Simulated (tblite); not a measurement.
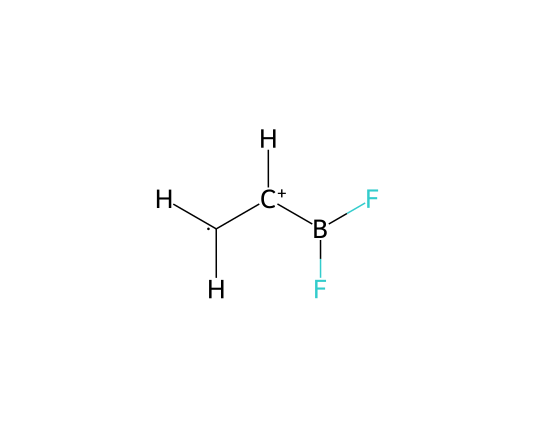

Figure made from data computed with tblite.

The species has charge +1 and is a spin doublet.

Write the SMILES.

[CH2][CH+]B(F)F

Give the formula, hydrogens included.

C2H3BF2, charge +1.

An optimisation with GFN2-xTB gave a structure of which point group?

C1. Other conformers may differ.

Run time: the GFN2-xTB harmonic vibrations run behind this (8 atoms in its input) took 0.06 s on one thread of AMD EPYC 9R45, with a peak memory of 0.18 GiB. The host was shared with other jobs, which can slow a run.
